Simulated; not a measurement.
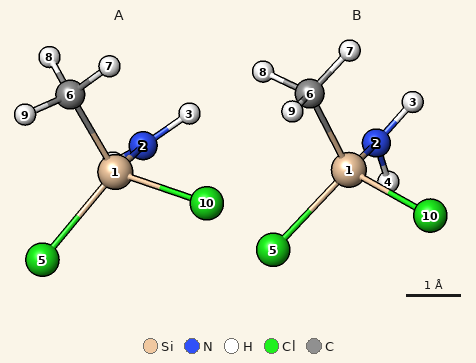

Two geometries of CH5Cl2NSi, drawn at one scale. One is the start of a relaxation, the other its converged end. A ball-and-stick model, seen from a free direction.

Computed with an electronic-structure code, RKS PBE-D4/6-31G*. (no spin polarisation; force threshold 0.02 eV/Å; at most 40 steps)

Which geometry has the lower energy?

Answer. Structure B is the relaxed one. The run prepares the start of a later molecular dynamics calculation, from a guessed geometry. The largest move after the best rigid fit is that of H4, 0.80 Å. Largest moves by element: H 0.80 Å, Cl 0.37 Å, Si 0.13 Å, N 0.10 Å, C 0.04 Å. Among the contacts that change: Si1–N2 1.820 → 1.725 Å, Si1–Cl5 2.130 → 2.078 Å, N2–H3 1.060 → 1.022 Å, Si1–Cl10 2.128 → 2.100 Å. Bond angles that change, for instance: H3–N2–H4 120.0° → 110.4°, N2–Si1–Cl10 109.5° → 114.2°, N2–Si1–Cl5 109.4° → 105.6°. Among other motions, groups turn about Si1–C6 by about 40°. Over 11 accepted moves (12 points after the start) the energy falls by 10.4 kcal/mol. Largest force component: 2.1 eV/Å at the start, 0.0087 eV/Å at the end. The line search rejected the trial step at point 6 of the run, counted from 0. The run took 35 s on 2 threads of Arm Neoverse V1, on a shared host, peak memory 0.15 GiB.
